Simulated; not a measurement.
**Run report: CH22O11, molecular dynamics (part 1 of 5)**

System: CH22O11 (disordered cell, 34 atoms in the cell).
Method: DFT PBEsol, scalar-relativistic, plane waves, PAW, no spin polarisation.

It belongs to a series of runs on one base structure; here: dynamics from the start. Figures and captions count atoms from 1; the log counts them from 0 in places.

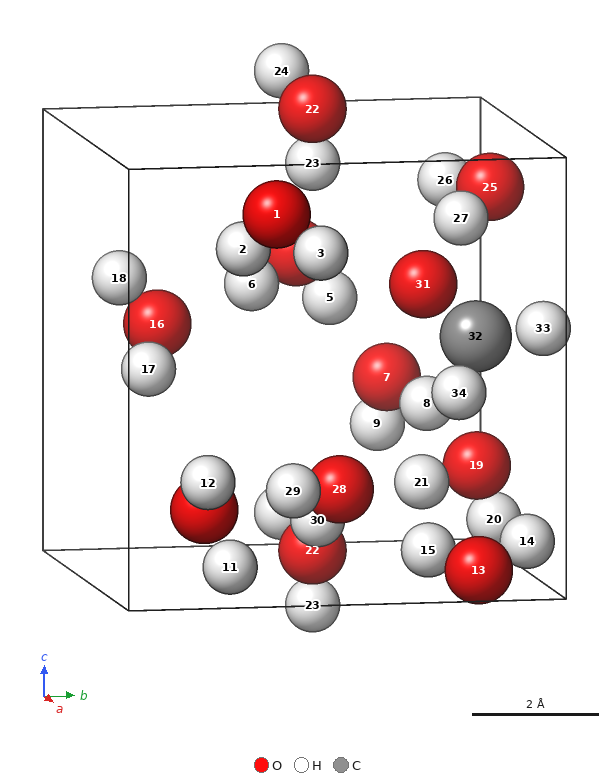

Figure 1. The structure as given in the input (spheres-only view of the cell of the calculation, seen slightly off an axis; atoms are numbered from 1 in the order of the input).

### Summary

| quantity | value |
| --- | --- |
| outcome | finished |
| mean temperature over the second half | 229 K |
| trajectory | 300 steps, 225 fs |
| ensemble | nvt_langevin |
| temperature in the input | 250.0 K |
| time step | 0.75 fs |
| electrons treated | 92 |
| potential energy (free energy of the electrons) (last step) | −6763.0947 eV |
| Fermi energy (last step) | −0.851 eV |
| largest force (length of the vector) (last step) | 2.349 eV/Å |
| hardware | 1 thread of Arm Neoverse V1, 24 GiB of memory available, shared host |
| wall time | 10 min |
| peak memory | 0.42 GiB |

### Notes

The input asks for low accuracy. The k-point mesh is coarse for a cell of this size, so the results may not be converged. So short a trajectory is not equilibrated. The logged temperature at the start can lie below the typed one, since it is counted over all degrees of freedom.

### Input file
```yaml
accuracy: low
crystal:
  lattice:
    - [7.120367, 0.0, 0.0]
    - [0.0, 7.120367, 0.0]
    - [0.0, 0.0, 7.120367]
  atoms:
    - { symbol: O, position: [0.87040191, 0.3635516, 0.87043876] }
    - { symbol: H, position: [0.7840722, 0.30452116, 0.78233613] }
    - { symbol: H, position: [0.95433553, 0.44800421, 0.79219441] }
    - { symbol: O, position: [0.11774543, 0.5554689, 0.67691901] }
    - { symbol: H, position: [0.08341476, 0.63910802, 0.56756716] }
    - { symbol: H, position: [0.17532002, 0.44232873, 0.61665715] }
    - { symbol: O, position: [0.04899881, 0.77607086, 0.37899249] }
    - { symbol: H, position: [0.16227972, 0.84536023, 0.33294686] }
    - { symbol: H, position: [-0.03023985, 0.770471, 0.26326495] }
    - { symbol: O, position: [0.83359825, 0.20525246, 0.2005463] }
    - { symbol: H, position: [0.87449789, 0.25639892, 0.07528727] }
    - { symbol: H, position: [0.94575791, 0.19172043, 0.27824103] }
    - { symbol: O, position: [0.85341048, 0.82895492, 1.0499833] }
    - { symbol: H, position: [0.80573395, 0.94905887, 1.10574134] }
    - { symbol: H, position: [0.75773189, 0.73257158, 1.08540474] }
    - { symbol: O, position: [0.21716321, 0.21879484, 0.53773894] }
    - { symbol: H, position: [0.31385191, 0.17975481, 0.44908458] }
    - { symbol: H, position: [0.22929175, 0.12968691, 0.64566876] }
    - { symbol: O, position: [0.35862546, 0.92130686, 0.21697963] }
    - { symbol: H, position: [0.32368825, 0.96716553, 0.08961824] }
    - { symbol: H, position: [0.38833405, 0.78965135, 0.18778461] }
    - { symbol: O, position: [0.29931013, 0.55737221, 0.02633674] }
    - { symbol: H, position: [0.25006267, 0.56739586, -0.10392601] }
    - { symbol: H, position: [0.19455258, 0.50723081, 0.09970816] }
    - { symbol: O, position: [0.26522532, 0.96992202, 0.83381118] }
    - { symbol: H, position: [0.15298379, 0.88876961, 0.83681314] }
    - { symbol: H, position: [0.36456333, 0.88402167, 0.77924462] }
    - { symbol: O, position: [0.63502994, 0.55371658, 0.21058689] }
    - { symbol: H, position: [0.70554294, 0.43410598, 0.21993642] }
    - { symbol: H, position: [0.52765323, 0.52432995, 0.12801773] }
    - { symbol: O, position: [0.52547552, 0.76623289, 0.65467834] }
    - { symbol: C, position: [0.60785681, 0.87013599, 0.5447741] }
    - { symbol: H, position: [0.59176945, 1.0275596, 0.55632603] }
    - { symbol: H, position: [0.70196556, 0.81325727, 0.432079] }
basis:
  ecutwfc: 420.0
kpoints:
  mp_grid: { grid: [1, 1, 1] }
hamiltonian:
  xc: pbesol
scf:
  occupations: { method: fermi_dirac, width: 0.05 }
  lower_state_search: "off"
md:
  timestep: 0.75
  n_steps: 300
  ensemble: nvt_langevin
  temperature: 250.0
  initial_velocities: maxwell_boltzmann
  seed: 614702
  friction: 0.02
  masses: [{ species: H, mass: 2.014 }]
```

Command:
```bash
dft run input.yaml --threads 1 --pin off --max-ram 3072MiB --backend cpu --events-out ev --progress --plain --runs-dir out
```

### Output
```
Warning: md: disabling space-group detection — thermal motion breaks the input geometry's symmetry, so no spatial operation reduces the k-mesh or symmetrises the density; time reversal is kept, so that k and −k are solved as one point where they differ and the mesh holds both, and exact exchange and, on two spinor components, a DFT+U term hold to it where the run has them: on two components no moment then forms, and a state that bears one, which a typed moment (crystal.atoms[].spin; refused beside efield: under a hybrid functional) reaches, can lie lower, under hf by electronvolts; crystal.symmetry.detect: false (a key that needs symmetry detection or time reversal refuses this as the deck is read) with time_reversal: false beside it drops time reversal too
Engine: dft, aarch64-unknown-linux-gnu
Pseudopotentials: kind: paw
Pseudopotential: O, paw, valence charge 6, recommended cutoff 420 eV (normal), O.paw
Pseudopotential: H, paw, valence charge 1, recommended cutoff 420 eV (normal), H.paw
Pseudopotential: C, paw, valence charge 4, recommended cutoff 420 eV (normal), C.paw
Functional definition: PBEsol
  exchange = pbesol_x
  correlation = pbesol_c
Crystal: 34 atoms, lattice volume = 361.000 Å³
Basis set: ecut = 420 eV, 7075 PW (Γ), exchange–correlation on 96×96×96 points (8 copies of the dense FFT grid, shifted against one another)
Bands: 80, of which v1, the nominal top of the filled ones, is band 46 counted from 1 (45 counted from 0)
Symmetry: 1 space group operations
k-points: 1
Non-local potential: O, projectors of the file, l = 0: 2, l = 1: 2, l = 2: 1
Non-local potential: H, projectors of the file, l = 0: 2, l = 1: 1
Non-local potential: C, projectors of the file, l = 0: 2, l = 1: 2, l = 2: 1
PAW form: soft (Blöchl's): semilocal exchange-correlation on the pseudo side does not see the compensation charge
PAW frozen core: O, regenerated for the run's functional, and the local potential with it (the file was generated under x = pbe(κ = 0.804, μ = 0.2195149727645171), c = pbe(β = 0.06672455060314922))
PAW frozen core: C, regenerated for the run's functional, and the local potential with it (the file was generated under x = pbe(κ = 0.804, μ = 0.2195149727645171), c = pbe(β = 0.06672455060314922))
PAW one-centre angular grid: O, 110 points (default); XC on 64 Gauss nodes
PAW one-centre angular grid: H, 110 points (default); XC on 64 Gauss nodes
PAW one-centre angular grid: C, 110 points (default); XC on 64 Gauss nodes
Initial density: superposition of atomic densities (neutral atoms: chi_scale 0, normalization atom), corrected by the library's trained network
Initial wavefunctions: pseudopotential atomic-orbital guess
Functional: x = pbesol(κ = 0.804, μ = 0.12345679012345678), c = pbesol(β = 0.046)
SCF iter   1: F=—  HF=-6763.882433 eV  |F-HF|=—  |Δ(HF+E_count)|=         —  Δρ=6.60e-3  dr2=1.11e-1  ethr=1.77e-3  ⟨swp⟩=6.0  Hψ=369  notcnv=0  defer=8
preconditioner: auto → Resta (q_TF=auto, 2.172 Å⁻¹)  ε∞=2.2  [insulator: Δε(μ)=3.747 eV  Ē_g=17.340 eV  σ=0.050 eV  W_gap=1.00  n_scr=80 (ndim 8)  ℏωp=18.7 eV  f_vac=0.289  D(μ)=0.00/eV (n_scr^D=0)  ε∞_Penn≈2.2]
SCF iter   2: F=—  HF=-6763.851249 eV  |F-HF|=—  |Δ(HF+E_count)|=   3.12e-2  Δρ=2.76e-3  dr2=2.29e-2  ethr=1.21e-4  ⟨swp⟩=2.0  Hψ=146  notcnv=0  defer=26
SCF iter   3: F=—  HF=-6763.848146 eV  |F-HF|=—  |Δ(HF+E_count)|=   3.10e-3  Δρ=1.51e-3  dr2=6.45e-3  ethr=2.48e-5  ⟨swp⟩=2.0  Hψ=103  notcnv=0  defer=26
SCF iter   4: F=—  HF=-6763.848054 eV  |F-HF|=—  |Δ(HF+E_count)|=   9.21e-5  Δρ=6.08e-4  dr2=1.37e-3  ethr=7.01e-6  ⟨swp⟩=2.0  Hψ=107  notcnv=0  defer=26
SCF iter   5: F=—  HF=-6763.848033 eV  |F-HF|=—  |Δ(HF+E_count)|=   2.12e-5  Δρ=1.70e-4  dr2=1.22e-4  ethr=1.49e-6  ⟨swp⟩=2.0  Hψ=100  notcnv=0  defer=26
SCF iter   6: F=—  HF=-6763.848112 eV  |F-HF|=—  |Δ(HF+E_count)|=   7.97e-5  Δρ=6.99e-5  dr2=1.71e-5  ethr=1.32e-7  ⟨swp⟩=2.0  Hψ=80  notcnv=0  defer=26
SCF iter   7: F=—  HF=-6763.848243 eV  |F-HF|=—  |Δ(HF+E_count)|=   1.31e-4  Δρ=2.67e-5  dr2=2.39e-6  ethr=1.86e-8  ⟨swp⟩=2.0  Hψ=115  notcnv=0  defer=26
SCF iter   8: F=—  HF=-6763.848245 eV  |F-HF|=—  |Δ(HF+E_count)|=   1.17e-6  Δρ=9.48e-6  dr2=2.30e-7  ethr=2.59e-9  ⟨swp⟩=2.0  Hψ=93  notcnv=0  defer=26
SCF iter   9: F=-6763.848245 eV  HF=-6763.848245 eV  |F-HF|=2.85e-8  |Δ(HF+E_count)|=   4.54e-7  Δρ=2.28e-6  dr2=1.85e-8  ethr=3.70e-11  ⟨swp⟩=3.0  Hψ=265  notcnv=0
SCF 1 converged in 9 iterations: F = -6763.848245 eV  dr2 = 1.85e-8
  greatest PAW one-centre occupation: 0.877 electrons in one spin orbital (limit 2), on the O atom at site 30 (counted from 0), in its partial waves of l = 0
md step     0: t =     0.00 fs  T =   242.6 K  F+E_penalty+E_count = -6763.84824499 eV  E_kin = 1.066395 eV  (9 SCF iters)
Initial density: handed on by an earlier stage of this run
Initial wavefunctions: those handed on with the density
iter 1 solved again at ethr=1.80e-5 eV; its pass at ethr=3.10e-3 eV (dr2=1.65e-2 eV) is discarded
SCF iter   1: F=—  HF=-6763.812826 eV  |F-HF|=—  |Δ(HF+E_count)|=         —  Δρ=3.01e-3  dr2=1.83e-2  ethr=1.80e-5  ⟨swp⟩=4.0  Hψ=364  notcnv=0
preconditioner: auto → Resta (q_TF=auto, 2.172 Å⁻¹)  ε∞=2.2  [insulator: Δε(μ)=3.746 eV  Ē_g=17.365 eV  σ=0.050 eV  W_gap=1.00  n_scr=80 (ndim 8)  ℏωp=18.7 eV  f_vac=0.291  D(μ)=0.00/eV (n_scr^D=0)  ε∞_Penn≈2.2]
SCF iter   2: F=—  HF=-6763.808829 eV  |F-HF|=—  |Δ(HF+E_count)|=   4.00e-3  Δρ=1.23e-3  dr2=2.31e-3  ethr=1.80e-5  ⟨swp⟩=2.0  Hψ=153  notcnv=0
SCF iter   3: F=—  HF=-6763.808552 eV  |F-HF|=—  |Δ(HF+E_count)|=   2.77e-4  Δρ=5.55e-4  dr2=4.68e-4  ethr=2.51e-6  ⟨swp⟩=2.0  Hψ=107  notcnv=0
SCF iter   4: F=—  HF=-6763.808575 eV  |F-HF|=—  |Δ(HF+E_count)|=   2.25e-5  Δρ=1.00e-4  dr2=3.71e-5  ethr=5.09e-7  ⟨swp⟩=2.0  Hψ=110  notcnv=0
SCF iter   5: F=—  HF=-6763.808691 eV  |F-HF|=—  |Δ(HF+E_count)|=   1.16e-4  Δρ=6.87e-5  dr2=1.55e-5  ethr=4.03e-8  ⟨swp⟩=2.0  Hψ=126  notcnv=0
SCF iter   6: F=—  HF=-6763.808679 eV  |F-HF|=—  |Δ(HF+E_count)|=   1.19e-5  Δρ=2.94e-5  dr2=2.83e-6  ethr=1.69e-8  ⟨swp⟩=2.0  Hψ=126  notcnv=0
SCF iter   7: F=—  HF=-6763.808679 eV  |F-HF|=—  |Δ(HF+E_count)|=   4.46e-7  Δρ=8.71e-6  dr2=3.14e-7  ethr=3.08e-9  ⟨swp⟩=2.0  Hψ=108  notcnv=0
SCF iter   8: F=-6763.808679 eV  HF=-6763.808679 eV  |F-HF|=2.48e-8  |Δ(HF+E_count)|=   1.77e-7  Δρ=1.88e-6  dr2=1.55e-8  ethr=3.70e-11  ⟨swp⟩=3.0  Hψ=279  notcnv=0
SCF 2 converged in 8 iterations: F = -6763.808679 eV  dr2 = 1.55e-8
md step     1: t =     0.75 fs  T =   229.9 K  F+E_penalty+E_count = -6763.80867949 eV  E_kin = 1.010504 eV  (8 SCF iters)
[... from here on the SCF iterations and repeated set-up lines of each step are left out, up to the last step ...]
md step     2: t =     1.50 fs  T =   199.4 K  F+E_penalty+E_count = -6763.70777924 eV  E_kin = 0.876220 eV  (8 SCF iters)
md step     3: t =     2.25 fs  T =   176.1 K  F+E_penalty+E_count = -6763.58603456 eV  E_kin = 0.774134 eV  (8 SCF iters)
md step     4: t =     3.00 fs  T =   155.1 K  F+E_penalty+E_count = -6763.48433541 eV  E_kin = 0.681750 eV  (8 SCF iters)
md step     5: t =     3.75 fs  T =   138.4 K  F+E_penalty+E_count = -6763.43226615 eV  E_kin = 0.608290 eV  (6 SCF iters)
md step     6: t =     4.50 fs  T =   138.7 K  F+E_penalty+E_count = -6763.43209987 eV  E_kin = 0.609640 eV  (7 SCF iters)
md step     7: t =     5.25 fs  T =   157.3 K  F+E_penalty+E_count = -6763.46482103 eV  E_kin = 0.691490 eV  (7 SCF iters)
md step     8: t =     6.00 fs  T =   168.4 K  F+E_penalty+E_count = -6763.50208684 eV  E_kin = 0.740084 eV  (7 SCF iters)
md step     9: t =     6.75 fs  T =   172.7 K  F+E_penalty+E_count = -6763.52018277 eV  E_kin = 0.759085 eV  (6 SCF iters)
md step    10: t =     7.50 fs  T =   178.1 K  F+E_penalty+E_count = -6763.51066864 eV  E_kin = 0.782875 eV  (8 SCF iters)
md step    11: t =     8.25 fs  T =   183.2 K  F+E_penalty+E_count = -6763.47289339 eV  E_kin = 0.805085 eV  (6 SCF iters)
md step    12: t =     9.00 fs  T =   166.5 K  F+E_penalty+E_count = -6763.41012477 eV  E_kin = 0.731826 eV  (6 SCF iters)
md step    13: t =     9.75 fs  T =   162.5 K  F+E_penalty+E_count = -6763.34743061 eV  E_kin = 0.714381 eV  (7 SCF iters)
md step    14: t =    10.50 fs  T =   154.6 K  F+E_penalty+E_count = -6763.30094344 eV  E_kin = 0.679556 eV  (6 SCF iters)
md step    15: t =    11.25 fs  T =   155.5 K  F+E_penalty+E_count = -6763.29367068 eV  E_kin = 0.683327 eV  (6 SCF iters)
md step    16: t =    12.00 fs  T =   160.9 K  F+E_penalty+E_count = -6763.35126134 eV  E_kin = 0.707294 eV  (7 SCF iters)
md step    17: t =    12.75 fs  T =   187.8 K  F+E_penalty+E_count = -6763.44083097 eV  E_kin = 0.825477 eV  (6 SCF iters)
md step    18: t =    13.50 fs  T =   209.3 K  F+E_penalty+E_count = -6763.50165960 eV  E_kin = 0.919862 eV  (6 SCF iters)
md step    19: t =    14.25 fs  T =   219.8 K  F+E_penalty+E_count = -6763.49195752 eV  E_kin = 0.965859 eV  (6 SCF iters)
md step    20: t =    15.00 fs  T =   213.8 K  F+E_penalty+E_count = -6763.42177354 eV  E_kin = 0.939750 eV  (8 SCF iters)
md step    21: t =    15.75 fs  T =   176.9 K  F+E_penalty+E_count = -6763.33404396 eV  E_kin = 0.777505 eV  (6 SCF iters)
md step    22: t =    16.50 fs  T =   162.5 K  F+E_penalty+E_count = -6763.26458303 eV  E_kin = 0.714003 eV  (6 SCF iters)
md step    23: t =    17.25 fs  T =   168.0 K  F+E_penalty+E_count = -6763.22973396 eV  E_kin = 0.738509 eV  (7 SCF iters)
md step    24: t =    18.00 fs  T =   164.8 K  F+E_penalty+E_count = -6763.21590070 eV  E_kin = 0.724337 eV  (6 SCF iters)
md step    25: t =    18.75 fs  T =   161.4 K  F+E_penalty+E_count = -6763.21393825 eV  E_kin = 0.709175 eV  (7 SCF iters)
md step    26: t =    19.50 fs  T =   173.1 K  F+E_penalty+E_count = -6763.22465584 eV  E_kin = 0.760598 eV  (6 SCF iters)
md step    27: t =    20.25 fs  T =   173.5 K  F+E_penalty+E_count = -6763.24166338 eV  E_kin = 0.762635 eV  (7 SCF iters)
md step    28: t =    21.00 fs  T =   172.2 K  F+E_penalty+E_count = -6763.25334084 eV  E_kin = 0.756986 eV  (7 SCF iters)
md step    29: t =    21.75 fs  T =   180.2 K  F+E_penalty+E_count = -6763.25218472 eV  E_kin = 0.791966 eV  (7 SCF iters)
md step    30: t =    22.50 fs  T =   171.3 K  F+E_penalty+E_count = -6763.23345583 eV  E_kin = 0.752888 eV  (8 SCF iters)
md step    31: t =    23.25 fs  T =   154.7 K  F+E_penalty+E_count = -6763.20022337 eV  E_kin = 0.679703 eV  (6 SCF iters)
md step    32: t =    24.00 fs  T =   151.2 K  F+E_penalty+E_count = -6763.17455832 eV  E_kin = 0.664632 eV  (6 SCF iters)
md step    33: t =    24.75 fs  T =   162.5 K  F+E_penalty+E_count = -6763.18240322 eV  E_kin = 0.714036 eV  (6 SCF iters)
md step    34: t =    25.50 fs  T =   177.7 K  F+E_penalty+E_count = -6763.23135734 eV  E_kin = 0.780978 eV  (7 SCF iters)
md step    35: t =    26.25 fs  T =   198.4 K  F+E_penalty+E_count = -6763.29392382 eV  E_kin = 0.872151 eV  (7 SCF iters)
md step    36: t =    27.00 fs  T =   207.7 K  F+E_penalty+E_count = -6763.33372302 eV  E_kin = 0.912636 eV  (6 SCF iters)
md step    37: t =    27.75 fs  T =   202.6 K  F+E_penalty+E_count = -6763.34127198 eV  E_kin = 0.890276 eV  (7 SCF iters)
md step    38: t =    28.50 fs  T =   197.2 K  F+E_penalty+E_count = -6763.33593438 eV  E_kin = 0.866464 eV  (7 SCF iters)
md step    39: t =    29.25 fs  T =   191.2 K  F+E_penalty+E_count = -6763.32764177 eV  E_kin = 0.840089 eV  (6 SCF iters)
md step    40: t =    30.00 fs  T =   180.9 K  F+E_penalty+E_count = -6763.32282417 eV  E_kin = 0.795140 eV  (8 SCF iters)
md step    41: t =    30.75 fs  T =   182.1 K  F+E_penalty+E_count = -6763.31869868 eV  E_kin = 0.800203 eV  (6 SCF iters)
md step    42: t =    31.50 fs  T =   175.8 K  F+E_penalty+E_count = -6763.30727911 eV  E_kin = 0.772585 eV  (7 SCF iters)
md step    43: t =    32.25 fs  T =   178.7 K  F+E_penalty+E_count = -6763.29243402 eV  E_kin = 0.785147 eV  (7 SCF iters)
md step    44: t =    33.00 fs  T =   183.4 K  F+E_penalty+E_count = -6763.28047978 eV  E_kin = 0.805961 eV  (6 SCF iters)
md step    45: t =    33.75 fs  T =   174.6 K  F+E_penalty+E_count = -6763.27685161 eV  E_kin = 0.767501 eV  (7 SCF iters)
md step    46: t =    34.50 fs  T =   184.9 K  F+E_penalty+E_count = -6763.28666456 eV  E_kin = 0.812790 eV  (7 SCF iters)
md step    47: t =    35.25 fs  T =   178.2 K  F+E_penalty+E_count = -6763.29653254 eV  E_kin = 0.783200 eV  (6 SCF iters)
md step    48: t =    36.00 fs  T =   172.0 K  F+E_penalty+E_count = -6763.28909674 eV  E_kin = 0.755905 eV  (7 SCF iters)
md step    49: t =    36.75 fs  T =   152.1 K  F+E_penalty+E_count = -6763.26273946 eV  E_kin = 0.668655 eV  (7 SCF iters)
md step    50: t =    37.50 fs  T =   148.6 K  F+E_penalty+E_count = -6763.23626824 eV  E_kin = 0.652982 eV  (8 SCF iters)
md step    51: t =    38.25 fs  T =   150.0 K  F+E_penalty+E_count = -6763.22552186 eV  E_kin = 0.659147 eV  (6 SCF iters)
md step    52: t =    39.00 fs  T =   157.8 K  F+E_penalty+E_count = -6763.22440760 eV  E_kin = 0.693290 eV  (6 SCF iters)
md step    53: t =    39.75 fs  T =   159.9 K  F+E_penalty+E_count = -6763.22820740 eV  E_kin = 0.702646 eV  (6 SCF iters)
md step    54: t =    40.50 fs  T =   170.8 K  F+E_penalty+E_count = -6763.23732347 eV  E_kin = 0.750533 eV  (6 SCF iters)
md step    55: t =    41.25 fs  T =   169.7 K  F+E_penalty+E_count = -6763.24686589 eV  E_kin = 0.745934 eV  (6 SCF iters)
md step    56: t =    42.00 fs  T =   159.1 K  F+E_penalty+E_count = -6763.26453460 eV  E_kin = 0.699002 eV  (7 SCF iters)
md step    57: t =    42.75 fs  T =   169.1 K  F+E_penalty+E_count = -6763.28789147 eV  E_kin = 0.743363 eV  (6 SCF iters)
md step    58: t =    43.50 fs  T =   181.1 K  F+E_penalty+E_count = -6763.30150351 eV  E_kin = 0.795764 eV  (6 SCF iters)
md step    59: t =    44.25 fs  T =   183.8 K  F+E_penalty+E_count = -6763.29942382 eV  E_kin = 0.807708 eV  (7 SCF iters)
md step    60: t =    45.00 fs  T =   190.7 K  F+E_penalty+E_count = -6763.27908353 eV  E_kin = 0.838130 eV  (8 SCF iters)
md step    61: t =    45.75 fs  T =   181.4 K  F+E_penalty+E_count = -6763.24387770 eV  E_kin = 0.797022 eV  (6 SCF iters)
md step    62: t =    46.50 fs  T =   171.6 K  F+E_penalty+E_count = -6763.21323307 eV  E_kin = 0.754205 eV  (7 SCF iters)
md step    63: t =    47.25 fs  T =   169.9 K  F+E_penalty+E_count = -6763.19386632 eV  E_kin = 0.746619 eV  (6 SCF iters)
md step    64: t =    48.00 fs  T =   176.9 K  F+E_penalty+E_count = -6763.19069535 eV  E_kin = 0.777242 eV  (6 SCF iters)
md step    65: t =    48.75 fs  T =   183.6 K  F+E_penalty+E_count = -6763.20799464 eV  E_kin = 0.806984 eV  (6 SCF iters)
md step    66: t =    49.50 fs  T =   190.5 K  F+E_penalty+E_count = -6763.23320042 eV  E_kin = 0.837080 eV  (7 SCF iters)
md step    67: t =    50.25 fs  T =   194.3 K  F+E_penalty+E_count = -6763.24846769 eV  E_kin = 0.853827 eV  (6 SCF iters)
md step    68: t =    51.00 fs  T =   204.7 K  F+E_penalty+E_count = -6763.24340335 eV  E_kin = 0.899495 eV  (7 SCF iters)
md step    69: t =    51.75 fs  T =   194.7 K  F+E_penalty+E_count = -6763.21264436 eV  E_kin = 0.855567 eV  (6 SCF iters)
md step    70: t =    52.50 fs  T =   189.4 K  F+E_penalty+E_count = -6763.17132218 eV  E_kin = 0.832263 eV  (8 SCF iters)
md step    71: t =    53.25 fs  T =   187.6 K  F+E_penalty+E_count = -6763.14391989 eV  E_kin = 0.824263 eV  (6 SCF iters)
md step    72: t =    54.00 fs  T =   193.1 K  F+E_penalty+E_count = -6763.14816814 eV  E_kin = 0.848587 eV  (6 SCF iters)
md step    73: t =    54.75 fs  T =   208.6 K  F+E_penalty+E_count = -6763.17574337 eV  E_kin = 0.916658 eV  (7 SCF iters)
md step    74: t =    55.50 fs  T =   232.7 K  F+E_penalty+E_count = -6763.21396609 eV  E_kin = 1.022814 eV  (7 SCF iters)
md step    75: t =    56.25 fs  T =   239.4 K  F+E_penalty+E_count = -6763.25244468 eV  E_kin = 1.052038 eV  (6 SCF iters)
md step    76: t =    57.00 fs  T =   237.4 K  F+E_penalty+E_count = -6763.28189278 eV  E_kin = 1.043274 eV  (7 SCF iters)
automatic band count: iteration 1 solves 53 bands in place of 80: the levels show a gap, and the empty bands left out lie too high to hold charge; the band table lists the bands solved (type scf.n_extra_bands for more)
preconditioner: auto → Resta (q_TF=auto, 2.172 Å⁻¹)  ε∞=2.9  [insulator: Δε(μ)=3.538 eV  Ē_g=13.781 eV  σ=0.050 eV  W_gap=1.00  n_scr=80 (ndim 8)  ℏωp=18.7 eV  f_vac=0.292  D(μ)=0.00/eV (n_scr^D=0)  ε∞_Penn≈2.9]
md step    77: t =    57.75 fs  T =   238.9 K  F+E_penalty+E_count = -6763.30409797 eV  E_kin = 1.049837
```
